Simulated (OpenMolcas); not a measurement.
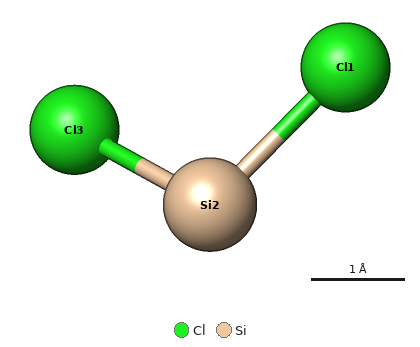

Fig. 1: The structure (ball-and-stick view, seen at an oblique angle; atoms are numbered from 1 in the order of the input).

Single-point calculation, with input and output: SiCl$_{2}$

System: SiCl$_{2}$, multiplicity 3, SMILES Cl[Si]Cl.
Method: CASPT2/cc-pVTZ (OpenMolcas 26.06).

The geometry is that of the parent species in another charge or spin state. The geometry comes from this level: PBE0-D4/def2-TZVP.

**The input**
```
* Cl2Si CASPT2
&gateway
baslib=$CurrDir
coord
3
angstrom
Cl       0.293800       1.603800       0.338000
Si      -0.770100      -0.010400      -0.422000
Cl       0.476300      -1.593400       0.084000
basis=cc-pVTZ
group=NoSym
&seward
&rasscf
fileorb=$CurrDir/step2.RasOrb
spin=3
nactel=18 0 0
inactive=15
ras2=12
orblisting=Nothing
orbappear=Compact
&caspt2
ipea=0
imaginary=0.1
frozen=15
```

Command:
```bash
export MOLCAS_MEM=1860
pymolcas step4.inp > step4.log
```

**Log**
```
--- Start Module: gateway ---

                                              &GATEWAY

                       available to each process: 1.9 GB of memory, 1 thread

 Basis Set     1 Label: CL.CC-PVTZ
 Basis set is read from library:.
 basistype.tbl is not found

 Basis Set     2 Label: SI.CC-PVTZ
 Basis set is read from library:.
 basistype.tbl is not found

 Basis Set     3 Label: CL.CC-PVTZ
 Basis set is read from library:.
 basistype.tbl is not found

++    Symmetry information:
      ---------------------

                    Character Table for C1

                             E
                    a        1  x, y, xy, Rz, z, xz, Ry, yz, Rx, I
--

++    Basis set information:
      ----------------------

      Basis set label: CL.CC-PVTZ.........

      Electronic valence basis set:
      ------------------
      Associated Effective Charge  17.000000 au
      Associated Actual Charge     17.000000 au
      Nuclear Model: Point charge

      Shell  nPrim  nBasis  Cartesian Spherical Contaminant
         s      15       5        X
         p       9       4        X
         d       2       2                 X
         f       1       1                 X

      Basis set label: SI.CC-PVTZ.........

      Electronic valence basis set:
      ------------------
      Associated Effective Charge  14.000000 au
      Associated Actual Charge     14.000000 au
      Nuclear Model: Point charge

      Shell  nPrim  nBasis  Cartesian Spherical Contaminant
         s      15       5        X
         p       9       4        X
         d       2       2                 X
         f       1       1                 X

      Basis set label: CL.CC-PVTZ.........

      Electronic valence basis set:
      ------------------
      Associated Effective Charge  17.000000 au
      Associated Actual Charge     17.000000 au
      Nuclear Model: Point charge

      Shell  nPrim  nBasis  Cartesian Spherical Contaminant
         s      15       5        X
         p       9       4        X
         d       2       2                 X
         f       1       1                 X
--

++    Molecular structure info:
      -------------------------

                    ************************************************
                    **** Cartesian Coordinates / bohr, angstrom ****
                    ************************************************

     Center  Label                x              y              z                     x              y              z
        1      CL1              0.555202       3.030743       0.638727              0.293800       1.603800       0.338000
        2      SI2             -1.455278      -0.019653      -0.797464             -0.770100      -0.010400      -0.422000
        3      CL3              0.900077      -3.011090       0.158737              0.476300      -1.593400       0.084000

                    ***************************************
                    *    InterNuclear Distances / bohr    *
                    ***************************************

               1 CL1           2 SI2           3 CL3
    1 CL1      0.000000
    2 SI2      3.925505        0.000000
    3 CL3      6.070673        3.925648        0.000000

                    *******************************************
                    *    InterNuclear Distances / angstrom    *
                    *******************************************

               1 CL1           2 SI2           3 CL3
    1 CL1      0.000000
    2 SI2      2.077288        0.000000
    3 CL3      3.212462        2.077363        0.000000
--

            Nuclear Potential Energy            168.86200630 au

--- Stop Module: gateway /rc=_RC_ALL_IS_WELL_ ---

--- Start Module: seward ---

                                              &SEWARD

                       available to each process: 1.9 GB of memory, 1 thread

               SEWARD will generate:
                  Multipole Moment integrals up to order  2
                  Kinetic Energy integrals
                  Nuclear Attraction integrals (point charge)
                  One-Electron Hamiltonian integrals
                  Velocity integrals
                  Orbital angular momentum around (  0.1039   0.0014   0.0569 )
                  Velocity quadrupole around (  0.1039   0.0014   0.0569 )
                  Two-Electron Repulsion integrals

                   Integrals are discarded if absolute value <: 1.00E-14
                   Integral cutoff threshold is set to       <: 1.00E-16

            Nuclear Potential Energy            168.86200630 au

      Basis set specifications :
      Symmetry species         a
      Basis functions          102

--- Stop Module: seward /rc=_RC_ALL_IS_WELL_ ---
--- Module seward spent 6 seconds ---

--- Start Module: rasscf ---

                                              &RASSCF

                       available to each process: 1.9 GB of memory, 1 thread

      Header of the ONEINT file:
      --------------------------

      OrdInt status: non-squared

      Cartesian coordinates in angstrom:
      -----------------------------------------------------
      No.  Label        X            Y            Z
      -----------------------------------------------------
       1   CL1        0.29380000   1.60380000   0.33800000
       2   SI2       -0.77010000  -0.01040000  -0.42200000
       3   CL3        0.47630000  -1.59340000   0.08400000
      -----------------------------------------------------
      Nuclear repulsion energy =  168.86200630

++    Wave function specifications:
      -----------------------------

      Number of closed shell electrons          30
      Number of electrons in active shells      18
      Max number of holes in RAS1 space          0
      Max nr of electrons in RAS3 space          0
      Number of inactive orbitals               15
      Number of active orbitals                 12
      Number of secondary orbitals              75
      Spin quantum number                      1.0
      State symmetry                             1
--

++    Orbital specifications:
      -----------------------

      Symmetry species                           1
                                                 a
      Frozen orbitals                            0
      Inactive orbitals                         15
      Active orbitals                           12
      RAS1 orbitals                              0
      RAS2 orbitals                             12
      RAS3 orbitals                              0
      Secondary orbitals                        75
      Deleted orbitals                           0
      Number of basis functions                102
--

++    CI expansion specifications:
      ----------------------------

      Number of CSFs                         23166
      Number of determinants                 32670
      Number of root(s) required                 1
      Root chosen for geometry opt.              1
      CI root used                               1

      highest root included in the CI            1
      max. size of the explicit Hamiltonian    200
--

++    Optimization specifications:
      ----------------------------

      RASSCF algorithm: Conventional
      Maximum number of macro iterations       200
      Maximum number of SX iterations          100
      Threshold for RASSCF energy            1.000E-08
      Threshold for max MO rotation          1.000E-01
      Threshold for max BLB element          1.000E-04
      Level shift parameter                  5.000E-01
      Make Quasi-Newton update
--

      The MO-coefficients are taken from the file:
      step2.RasOrb
      Title: RASSCF average (pseudo-natural) orbitals

      Total molecular charge    0.00

      ************************************************************************************************************************
      *                                            Wave function control section                                             *
      ************************************************************************************************************************

                                         RASSCF iterations: Energy and convergence statistics
                                         ----------------------------------------------------

          iter iter root      energy       change     param      element    value   shift minimum  type update hh:mm:ss
 Nr of preliminary CI iterations:   4
      Total energies have been shifted. Add                -1000.00 au
        1   1    5    1  -208.02298743    0.00E+00   7.31E-04   11  27 1  3.08E-04*  0.22   0.00    SX    NO    0:00:04
        2   1    4    1  -208.02298766   -2.32E-07*  2.23E-04   17  28 1  2.56E-05   0.22   0.00    SX    NO    0:00:01
        3   1    4    1  -208.02298769   -2.61E-08* -8.85E-05   18  49 1 -9.21E-06   0.22   0.00    SX    NO    0:00:01
        4   6    5    1  -208.02299378   -6.09E-06*  6.27E-04   11  27 1 -2.76E-04*  0.22   0.00    SX    NO    0:00:03
        5   3    4    1  -208.02299392   -1.39E-07*  2.79E-04   11  27 1 -3.69E-05   0.22   1.45    LS   YES    0:00:02
        6   3    4    1  -208.02299394   -1.45E-08*  1.63E-04   11  27 1  6.91E-05   0.22   0.99    QN   YES    0:00:02
        7   3    4    1  -208.02299395   -1.43E-08*  1.68E-04   11  27 1  2.58E-05   0.22   1.64    QN   YES    0:00:02
        8   3    3    1  -208.02299396   -5.22E-09  -6.64E-05   10  86 1  6.95E-06   0.22   1.22    QN   YES    0:00:02
      Convergence after  8 iterations
        9   1    3    1  -208.02299396   -6.43E-10  -6.64E-05   11  27 1 -6.01E-06   0.22   1.22    QN   YES    0:00:01

      ************************************************************************************************************************
                                                      Wave function printout:
                       occupation of active orbitals, and spin coupling of open shells (u,d: Spin up or down)
      ************************************************************************************************************************

      Note: transformation to natural orbitals
      has been made, which may change the order of the CSFs.

      printout of CI-coefficients larger than  0.05 for root  1
      energy=   -1208.022994
      conf/sym  111111111111     Coeff  Weight
             1  22222222uu00  -0.98696 0.97409
          3264  22ud2222uuud   0.05961 0.00355

      Natural orbitals and occupation numbers for root  1
      sym 1:   1.999175   1.999098   1.982895   1.979395   1.997385   1.997448   1.997849   1.998076   1.003376   1.003204
               0.018625   0.023475

      ************************************************************************************************************************
      *                                                    Final results                                                     *
      ************************************************************************************************************************

++    Final optimization conditions:
      ------------------------------

      Average CI energy                           -1208.02299396
      RASSCF energy for state  1                  -1208.02299396
      Super-CI energy                                -0.00000000
      RASSCF energy change                            0.00000000
      Max change in MO coefficients              -1.423E-04
      Max non-diagonal density matrix element    -6.637E-05
      Maximum BLB matrix element                 -6.013E-06
      (orbital pair  11,  27 in symmetry   1)
      Norm of electronic gradient            2.002E-05
--

      Final state energy(ies):
      ------------------------

::    RASSCF root number  1 Total energy:  -1208.02299396
      Von Neumann Entropy (Root   1) =  1.17161

      Mulliken population analysis for root number:  1
      -----------------------------------------------

++    Molecular charges:
      ------------------

      Mulliken charges per centre
      ---------------------------

                CL1     SI2     CL3
      Total   17.2010 13.5980 17.2010

      N-E     -0.2010  0.4020 -0.2010

      Total electronic charge=   48.000000

      Total            charge=   -0.000000
--

      Expectation values of various properties for root number:  1
      -----------------------------------------------------------

++    Molecular properties:
      ---------------------

      Charge (e):
                      =   -0.0000
      Dipole Moment (debye):
      Origin of the operator (angstrom)=    0.0550    0.0007    0.0301
                   X= -1.4368E+00               Y= -1.9141E-02               Z= -7.8731E-01           Total=  1.6385E+00
      Quadrupole Moment (debye*angstrom):
      Origin of the operator (angstrom)=    0.0550    0.0007    0.0301
                  XX= -3.6048E+01              XY=  8.4080E-02              XZ=  1.7880E+00              YY= -4.0003E+01
                  YZ= -3.1465E-02              ZZ= -3.8329E+01
      In traceless form (debye*angstrom)
                  XX=  3.1178E+00              XY=  1.2612E-01              XZ=  2.6820E+00              YY= -2.8139E+00
                  YZ= -4.7198E-02              ZZ= -3.0390E-01
--

      Mulliken spin population analysis for root number:  1
      ---------------------------------------------------

++    Molecular charges:
      ------------------

      Mulliken spin population per centre
      ---------------------------

                CL1     SI2     CL3
      Total    0.1057  1.7886  0.1057

      Total electronic spin=    2.000000
--

      Average orbitals are written to the RASORB file
      Natural orbitals for root   1 are written to the RASORB.1 file
      Spin density orbitals for root   1 are written to the SPDORB.1 file

--- Stop Module: rasscf /rc=_RC_ALL_IS_WELL_ ---
--- Module rasscf spent 24 seconds ---

--- Start Module: caspt2 ---

                                              &CASPT2

                       available to each process: 1.9 GB of memory, 1 thread

 ###############################################################################
 ###    WARNING: User changed nr of frozen orbitals.                         ###
 ###############################################################################

++    Wave function specifications:
      -----------------------------

      Number of closed shell electrons           0
      Number of electrons in active shells      18
      Max number of holes in RAS1 space          0
      Max number of electrons in RAS3 space      0
      Number of inactive orbitals                0
      Number of active orbitals                 12
      Number of secondary orbitals              75
      Spin quantum number                      1.0
      State symmetry                             1
      Number of CSFs                         23166
      Number of CASSCF root(s) available         1
      CASPT2 state passed to geometry opt.       1
      A file JOBMIX will be created
      This is a CASSCF or RASSCF reference function
--

++    Orbital specifications:
      -----------------------

      Symmetry species                           1
                                                 a
      Frozen orbitals                           15
      Inactive orbitals                          0
      Active orbitals                           12
      Secondary orbitals                        75
      Deleted orbitals                           0
      Number of basis functions                102
--

++    CASPT2 specifications:
      ----------------------

      Type of calculation                        SS-CASPT2
      Fock operator                              state-specific
      IPEA shift                                 0.00
      Real shift                                 0.00
      Imaginary shift                            0.10
      The input orbitals will be transformed to quasi-canonical
--

--------------------------------------------------------------------------------
 Estimated memory requirements:
  POLY3 :                  5793002
  RHS:                     2018194
  SIGMA :                  1139200
  PRPCTL:                        0
 Available workspace:    232349115

++ CASPT2 computation for group   1

********************************************************************************
 Multi-State initialization phase begins for group   1
--------------------------------------------------------------------------------
********************************************************************************
 Compute H0 matrices for state    1
--------------------------------------------------------------------------------
--------------------------------------------------------------------------------
 H0 matrices have been computed.

********************************************************************************
  CASPT2 EQUATION SOLUTION
--------------------------------------------------------------------------------

  Total nr of CASPT2 parameters:
   Before reduction:      535050
   After  reduction:      535050

 Variance of |WF0>:       1.3557791477

 The contributions to the second order correlation energy in atomic units.
-----------------------------------------------------------------------------------------------------------------------------
  IT.      VJTU        VJTI        ATVX        AIVX        VJAI        BVAT        BJAT        BJAI        TOTAL       RNORM
-----------------------------------------------------------------------------------------------------------------------------
   1     0.000000    0.000000   -0.091812    0.000000    0.000000   -0.328635    0.000000    0.000000   -0.420447    0.007247
   2     0.000000    0.000000   -0.092926    0.000000    0.000000   -0.328870    0.000000    0.000000   -0.421796    0.000623
   3     0.000000    0.000000   -0.092920    0.000000    0.000000   -0.328879    0.000000    0.000000   -0.421799    0.000092
   4     0.000000    0.000000   -0.092913    0.000000    0.000000   -0.328878    0.000000    0.000000   -0.421791    0.000010
   5     0.000000    0.000000   -0.092913    0.000000    0.000000   -0.328878    0.000000    0.000000   -0.421791    0.000001
-----------------------------------------------------------------------------------------------------------------------------

  FINAL CASPT2 RESULT:

      Reference energy:       -1208.0229939562
      E2 (Non-variational):      -0.4217909154
      Shift correction:          -0.0007761350
      E2 (Variational):          -0.4225670505
      Total energy:           -1208.4455610066
      Residual norm:              0.0000001475
      Reference weight:           0.85881

      Contributions to the CASPT2 correlation energy
      Active & Virtual Only:         -0.4217909154
      One Inactive Excited:           0.0000000000
      Two Inactive Excited:           0.0000000000

++ Denominators, etc.
--------------------------------------------------------------------------------------------------------------
 Report on small energy denominators, large coefficients, and large energy contributions.
CASE  SYMM ACTIVE-MIX  NON-ACTIVE INDICES          DENOMINATOR     RHS VALUE       COEFFICIENT     CONTRIBUTION
ATVX     1  Mu1.0001  Se1.028                       0.22959543      0.00000000     -0.00000000     -0.00000000
ATVX     1  Mu1.0001  Se1.029                       0.25080818     -0.00000000      0.00000000     -0.00000000
ATVX     1  Mu1.0250  Se1.032                       1.75270621     -0.04294740      0.02501533     -0.00107434
ATVX     1  Mu1.0016  Se1.036                       0.86043808     -0.02482475      0.02839000     -0.00070477
BVATP    1  Mu1.0017  Se1.044 Se1.043               2.27932000     -0.06707845      0.02936956     -0.00197006
BVATM    1  Mu1.0015  Se1.046 Se1.044               2.31249321     -0.05887227      0.02557698     -0.00150578
--

   (Skipping property calculation,
    use PROP keyword to activate)
--

  Total CASPT2 energies:
::    CASPT2 Root  1     Total energy:  -1208.44556101

  A NEW JOBIPH FILE NAMED 'JOBMIX' IS PREPARED.
********************************************************************************
--- Stop Module: caspt2 /rc=_RC_ALL_IS_WELL_ ---
--- Module caspt2 spent 31 seconds ---

.##################.
.# Happy landing! #.
.##################.

    Timing: Wall=62.18 User=56.31 System=5.75
```

**Key numbers**

- outcome: converged
- total energy: −1208.445561 hartree
- CASSCF energy: −1208.022994 hartree
- basis functions: 102
- hardware: 1 thread of AMD EPYC (Zen 3), 192 GiB of memory available, shared host
- wall time: 63 s
- peak memory: 0.57 GiB
